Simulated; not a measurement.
## Run report: AlNi2, geometry relaxation (part 1 of 2)

System: AlNi2 (P4/mbm, 6 atoms in the cell).
Method: DFT PBE, scalar-relativistic, plane waves, PAW, no spin polarisation.

The structure was made by a generator, so it may or may not be a known phase.

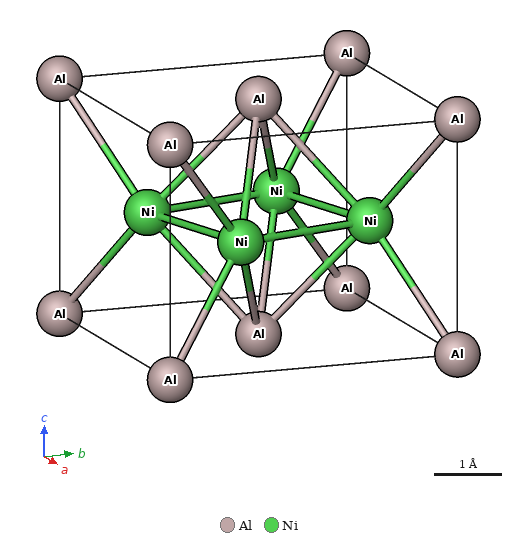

*The input geometry (ball-and-stick view of the cell of the calculation, seen slightly off an axis).*

Near neighbours in the crystal (not all of them lie inside the picture): Al has 8 Ni at 2.50 Å; Ni has 4 Al at 2.50 Å and 5 Ni at 2.41 to 2.42 Å.

Results in brief

```tsv
quantity	value
outcome	converged
space group (tolerance 0.01 Å)	P4/mbm (127)
electrons treated	78
free energy	−24434.9570 eV
Fermi energy	12.857 eV
gap on the k-point mesh	none (metallic)
pressure	−0.12 GPa
final volume	79.06 Å³
largest force (length of the vector) at the end	0.001 eV/Å
final cell	a = 4.674 Å, b = 4.674 Å, c = 3.619 Å, α = 90.00°, β = 90.00°, γ = 90.00°
hardware	4 threads of Intel Xeon (Granite Rapids), 192 GiB of memory available, shared host
wall time	3.5 s (CPU time 11 s)
peak memory	0.47 GiB
```

The run has no spin polarisation, so a magnetic state may lie lower.

Input file
```yaml
crystal:
  lattice:
    - [4.6552557419, 0.0, 0.0]
    - [0.0, 4.6552557419, 0.0]
    - [0.0, 0.0, 3.6522885498]
  atoms:
    - { symbol: Al, position: [0.5, 0.5, 0.0] }
    - { symbol: Al, position: [0.0, 0.0, 0.0] }
    - { symbol: Ni, position: [0.6836251386, 0.8163748614, 0.5] }
    - { symbol: Ni, position: [0.3163748614, 0.1836251386, 0.5] }
    - { symbol: Ni, position: [0.8163748614, 0.3163748614, 0.5] }
    - { symbol: Ni, position: [0.1836251386, 0.6836251386, 0.5] }
basis:
  ecutwfc: 420
kpoints:
  mp_grid: { grid: [4, 4, 6] }
hamiltonian:
  xc: pbe
scf:
  occupations: { method: gaussian, width: 0.1 }
  lower_state_search: "off"
output:
  forces: true
  stress: true
  eigenvalues: true
relax:
  adjacent_minimum: "off"
  f_tol: 0.04
  max_steps: 70
  cell: { stress_tol: 0.4 }
```

Command:
```bash
dft run input.yaml --threads 4 --pin off --max-ram 8192MiB --backend cpu --events-out ev --progress --plain --runs-dir out
```

Output
```
Engine: dft, x86_64-unknown-linux-gnu
Pseudopotentials: kind: paw
Pseudopotential: Al, paw, valence charge 3, recommended cutoff 420 eV (normal), Al.paw
Pseudopotential: Ni, paw, valence charge 18, recommended cutoff 420 eV (normal), Ni.paw
Functional definition: PBE
  parameter kappa = 0.804
  parameter beta = 0.06672455060314922
  exchange = pbe_x(kappa = kappa, mu = beta*pi^2/3)
  correlation = pbe_c(beta = beta)
Crystal: 6 atoms, lattice volume = 79.150 Å³
Basis set: ecut = 420 eV, 1557 PW (Γ), exchange–correlation on 64×64×50 points (8 copies of the dense FFT grid, shifted against one another)
Bands: 47, of which v1, the nominal top of the filled ones, is band 39 counted from 1 (38 counted from 0)
Symmetry: 16 space group operations
Space group: P4/mbm (ITA 127), of the structure as read, at distance tolerance 4.3e-5 Å
k-points: 24 of 96
Non-local potential: Al, projectors of the file, l = 0: 2, l = 1: 2, l = 2: 1
Non-local potential: Ni, projectors of the file, l = 0: 3, l = 1: 2, l = 2: 3, l = 3: 1
PAW form: soft (Blöchl's): semilocal exchange-correlation on the pseudo side does not see the compensation charge
PAW one-centre angular grid: Al, 110 points (default); XC on 64 Gauss nodes
PAW one-centre angular grid: Ni, 590 points (default); XC on 64 Gauss nodes
Initial density: superposition of atomic densities (neutral atoms: chi_scale 0, normalization atom), corrected by the library's trained network
Initial wavefunctions: pseudopotential atomic-orbital guess
Functional: x = pbe(κ = 0.804, μ = 0.2195149727645171), c = pbe(β = 0.06672455060314922)
SCF iter   1: F=—  HF=-24434.965845 eV  |F-HF|=—  |Δ(HF+E_count)|=         —  Δρ=1.28e-2  dr2=6.99e-2  ethr=1.77e-3  ⟨swp⟩=5.8  Hψ=4247  notcnv=0  defer=5
preconditioner: auto → Kerker (q_TF=auto, 2.722 Å⁻¹)  [metal: Δε(μ)=0.092 eV  Ē_g=6.018 eV  σ=0.100 eV  W_gap=0.46  n_scr=30 (ndim 8)  ℏωp=28.3 eV  f_vac=0.000  D(μ)=5.30/eV (n_scr^D=64)]
SCF iter   2: F=—  HF=-24434.956493 eV  |F-HF|=—  |Δ(HF+E_count)|=   9.35e-3  Δρ=4.83e-3  dr2=1.28e-2  ethr=8.96e-5  ⟨swp⟩=1.8  Hψ=1482  notcnv=0  defer=7
SCF iter   3: F=—  HF=-24434.954466 eV  |F-HF|=—  |Δ(HF+E_count)|=   2.03e-3  Δρ=1.26e-3  dr2=1.84e-3  ethr=1.65e-5  ⟨swp⟩=1.2  Hψ=1107  notcnv=0  defer=7
SCF iter   4: F=—  HF=-24434.954204 eV  |F-HF|=—  |Δ(HF+E_count)|=   2.62e-4  Δρ=3.73e-4  dr2=1.32e-4  ethr=2.36e-6  ⟨swp⟩=2.2  Hψ=1599  notcnv=0  defer=7
SCF iter   5: F=—  HF=-24434.954170 eV  |F-HF|=—  |Δ(HF+E_count)|=   3.46e-5  Δρ=1.50e-4  dr2=1.86e-5  ethr=1.69e-7  ⟨swp⟩=2.0  Hψ=1717  notcnv=0  defer=7
SCF iter   6: F=—  HF=-24434.954200 eV  |F-HF|=—  |Δ(HF+E_count)|=   3.04e-5  Δρ=3.91e-5  dr2=9.47e-7  ethr=2.39e-8  ⟨swp⟩=2.0  Hψ=1570  notcnv=0  defer=7
SCF iter   7: F=-24434.954200 eV  HF=-24434.954200 eV  |F-HF|=7.84e-8  |Δ(HF+E_count)|=   2.72e-8  Δρ=1.31e-5  dr2=9.12e-8  ethr=1.28e-10  ⟨swp⟩=8.1  Hψ=5718  notcnv=0
SCF 1 converged in 7 iterations: F = -24434.954200 eV  dr2 = 9.12e-8
  greatest PAW one-centre occupation: 1.001 electrons in one spin orbital (limit 2), on the Ni atom at site 5 (counted from 0), in its partial waves of l = 1
relax step   1: F+E_penalty+E_count = -24434.95419981 eV  Δ(F+E_penalty+E_count) = +0.000e0 eV  max|allowed force component| = 5.168e-3 eV/Å  Δτ_max = 0.0000 Å  P = -0.086 GPa  Ω = 79.150 Å³  (7 SCF iters, dr2 threshold 1.00e-7 eV, accepted)
Crystal: 6 atoms, lattice volume = 79.082 Å³
Basis set: ecut = 420 eV, 1549 PW (Γ), exchange–correlation on 64×64×50 points (8 copies of the dense FFT grid, shifted against one another)
Initial density: handed on by an earlier stage of this run
Initial wavefunctions: those handed on with the density
iter 1 solved again at ethr=5.36e-8 eV; its pass at ethr=3.10e-3 eV (dr2=4.18e-5 eV) is discarded
SCF iter   1: F=—  HF=-24434.955612 eV  |F-HF|=—  |Δ(HF+E_count)|=         —  Δρ=3.53e-4  dr2=5.43e-5  ethr=5.36e-8  ⟨swp⟩=3.0  Hψ=5531  notcnv=0
preconditioner: auto → Kerker (q_TF=auto, 2.722 Å⁻¹)  [metal: Δε(μ)=0.021 eV  Ē_g=6.053 eV  σ=0.100 eV  W_gap=0.12  n_scr=30 (ndim 8)  ℏωp=28.3 eV  f_vac=0.000  D(μ)=5.65/eV (n_scr^D=64)]
SCF iter   2: F=—  HF=-24434.955642 eV  |F-HF|=—  |Δ(HF+E_count)|=   2.98e-5  Δρ=1.53e-4  dr2=1.45e-5  ethr=5.36e-8  ⟨swp⟩=1.2  Hψ=1134  notcnv=0
SCF iter   3: F=—  HF=-24434.955639 eV  |F-HF|=—  |Δ(HF+E_count)|=   2.75e-6  Δρ=4.64e-5  dr2=2.16e-6  ethr=1.86e-8  ⟨swp⟩=1.5  Hψ=1191  notcnv=0
iter 4 did not close the SCF: its close was put off for the readings that it lacked (scf_convergence_deferred on its scf_iter line)
SCF iter   4: F=-24434.955639 eV  HF=-24434.955639 eV  |F-HF|=5.81e-8  |Δ(HF+E_count)|=   2.59e-7  Δρ=1.91e-5  dr2=2.02e-7  ethr=2.76e-9  ⟨swp⟩=2.0  Hψ=1585  notcnv=0
iter 5 did not close the SCF: its close was put off for the readings that it lacked (scf_convergence_deferred on its scf_iter line)
SCF iter   5: F=-24434.955639 eV  HF=-24434.955639 eV  |F-HF|=7.76e-9  |Δ(HF+E_count)|=   6.61e-9  Δρ=5.41e-6  dr2=2.57e-8  ethr=2.59e-10  ⟨swp⟩=2.3  Hψ=1727  notcnv=0
SCF iter   6: F=-24434.955639 eV  HF=-24434.955639 eV  |F-HF|=3.82e-10  |Δ(HF+E_count)|=   1.26e-9  Δρ=1.67e-6  dr2=3.25e-9  ethr=3.30e-11  ⟨swp⟩=2.2  Hψ=3441  notcnv=0
SCF 2 converged in 6 iterations: F = -24434.955639 eV  dr2 = 3.25e-9
relax step   2: F+E_penalty+E_count = -24434.95563908 eV  Δ(F+E_penalty+E_count) = -1.439e-3 eV  max|allowed force component| = 3.005e-5 eV/Å  Δτ_max = 0.0003 Å  P = -0.019 GPa  Ω = 79.082 Å³  energy of the carried Pulay correction = +3.042e-6 eV  (6 SCF iters, dr2 threshold 6.00e-7 eV, accepted)
Crystal: 6 atoms, lattice volume = 79.056 Å³
iter 1 solved again at ethr=5.09e-7 eV; its pass at ethr=3.10e-3 eV (dr2=3.97e-4 eV) is discarded
SCF iter   1: F=—  HF=-24434.956948 eV  |F-HF|=—  |Δ(HF+E_count)|=         —  Δρ=1.02e-3  dr2=4.21e-4  ethr=5.09e-7  ⟨swp⟩=3.0  Hψ=5628  notcnv=0
preconditioner: auto → Kerker (q_TF=auto, 2.722 Å⁻¹)  [metal: Δε(μ)=0.005 eV  Ē_g=6.066 eV  σ=0.100 eV  W_gap=0.03  n_scr=30 (ndim 8)  ℏωp=28.3 eV  f_vac=0.000  D(μ)=5.91/eV (n_scr^D=64)]
SCF iter   2: F=—  HF=-24434.956941 eV  |F-HF|=—  |Δ(HF+E_count)|=   6.80e-6  Δρ=3.90e-4  dr2=7.13e-5  ethr=5.09e-7  ⟨swp⟩=1.1  Hψ=1131  notcnv=0
SCF iter   3: F=—  HF=-24434.956934 eV  |F-HF|=—  |Δ(HF+E_count)|=   7.39e-6  Δρ=1.07e-4  dr2=8.30e-6  ethr=9.15e-8  ⟨swp⟩=1.2  Hψ=1136  notcnv=0
SCF iter   4: F=—  HF=-24434.956934 eV  |F-HF|=—  |Δ(HF+E_count)|=   8.28e-8  Δρ=3.98e-5  dr2=8.02e-7  ethr=1.06e-8  ⟨swp⟩=2.0  Hψ=1544  notcnv=0
iter 5 did not close the SCF: its close was put off for the readings that it lacked (scf_convergence_deferred on its scf_iter line)
SCF iter   5: F=-24434.956934 eV  HF=-24434.956934 eV  |F-HF|=1.20e-8  |Δ(HF+E_count)|=   2.29e-8  Δρ=1.03e-5  dr2=7.65e-8  ethr=1.03e-9  ⟨swp⟩=2.3  Hψ=1694  notcnv=0
SCF iter   6: F=-24434.956934 eV  HF=-24434.956934 eV  |F-HF|=1.35e-10  |Δ(HF+E_count)|=   1.13e-9  Δρ=3.52e-6  dr2=1.06e-8  ethr=9.81e-11  ⟨swp⟩=2.2  Hψ=3585  notcnv=0
SCF 3 converged in 6 iterations: F = -24434.956934 eV  dr2 = 1.06e-8
relax step   3: F+E_penalty+E_count = -24434.95693376 eV  Δ(F+E_penalty+E_count) = -1.295e-3 eV  max|allowed force component| = 7.970e-4 eV/Å  Δτ_max = 0.0025 Å  P = -0.114 GPa  Ω = 79.056 Å³  energy of the carried Pulay correction = -3.243e-5 eV  (6 SCF iters, dr2 threshold 6.00e-7 eV, accepted)
Initial wavefunctions: pseudopotential atomic-orbital guess (no wavefunctions were taken with the density)
iter 1 solved again at ethr=1.42e-7 eV; its pass at ethr=3.10e-3 eV (dr2=1.10e-4 eV) is discarded
SCF iter   1: F=—  HF=-24434.956601 eV  |F-HF|=—  |Δ(HF+E_count)|=         —  Δρ=3.35e-4  dr2=1.87e-6  ethr=1.42e-7  ⟨swp⟩=3.0  Hψ=6964  notcnv=0
preconditioner: auto → Kerker (q_TF=auto, 2.722 Å⁻¹)  [metal: Δε(μ)=0.002 eV  Ē_g=6.057 eV  σ=0.100 eV  W_gap=0.01  n_scr=30 (ndim 8)  ℏωp=28.3 eV  f_vac=0.000  D(μ)=5.90/eV (n_scr^D=64)]
SCF iter   2: F=—  HF=-24434.956895 eV  |F-HF|=—  |Δ(HF+E_count)|=   2.95e-4  Δρ=1.70e-4  dr2=4.90e-7  ethr=2.40e-9  ⟨swp⟩=2.0  Hψ=1802  notcnv=0
SCF iter   3: F=—  HF=-24434.956984 eV  |F-HF|=—  |Δ(HF+E_count)|=   8.89e-5  Δρ=4.20e-6  dr2=6.39e-9  ethr=6.28e-10  ⟨swp⟩=1.1  Hψ=1130  notcnv=0
iter 4 did not close the SCF: its close was put off for the readings that it lacked (scf_convergence_deferred on its scf_iter line)
SCF iter   4: F=-24434.956984 eV  HF=-24434.956984 eV  |F-HF|=1.20e-10  |Δ(HF+E_count)|=   7.82e-9  Δρ=1.05e-6  dr2=7.90e-10  ethr=8.19e-12  ⟨swp⟩=2.0  Hψ=1908  notcnv=0
iter 5 did not close the SCF: its close was put off for the readings that it lacked (scf_convergence_deferred on its scf_iter line)
SCF iter   5: F=-24434.956984 eV  HF=-24434.956984 eV  |F-HF|=1.42e-10  |Δ(HF+E_count)|=  8.73e-11  Δρ=7.35e-7  dr2=4.22e-10  ethr=1.01e-12  ⟨swp⟩=1.1  Hψ=1130  notcnv=0
SCF iter   6: F=-24434.956984 eV  HF=-24434.956984 eV  |F-HF|=3.64e-12  |Δ(HF+E_count)|=  1.09e-11  Δρ=1.79e-7  dr2=4.22e-11  ethr=1.00e-12  ⟨swp⟩=2.1  Hψ=3338  notcnv=0
SCF 4 converged in 6 iterations: F = -24434.956984 eV  dr2 = 4.22e-11
relax step   4: F+E_penalty+E_count = -24434.95698426 eV  Δ(F+E_penalty+E_count) = -5.050e-5 eV  max|allowed force component| = 7.750e-4 eV/Å  Δτ_max = 0.0000 Å  P = -0.116 GPa  Ω = 79.056 Å³  stress off target by 1.36e-1 GPa  SCF on the basis re-selected at this cell (its energy is not comparable with the rows above)  (6 SCF iters)
```

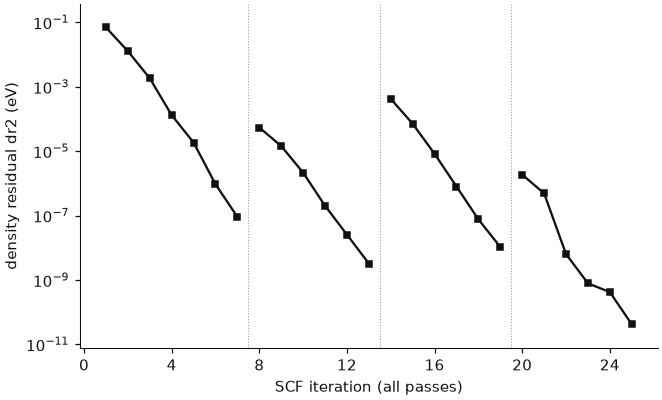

*Convergence of the self-consistent field: density residual dr2 against the SCF iteration. The dotted lines part the SCF passes of the relaxation: geometry steps, rejected trials and re-solves on a re-selected basis.*

The passes take 7, 6, 6 and 6 iterations.

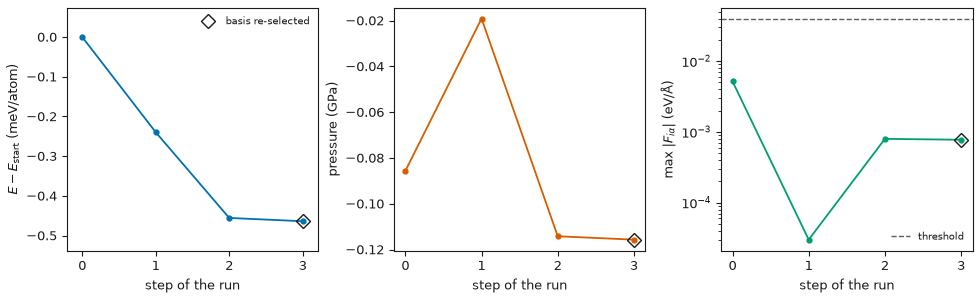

*Progress of the relaxation, step by step (the first geometry is step 0 here and step 1 in the log).*
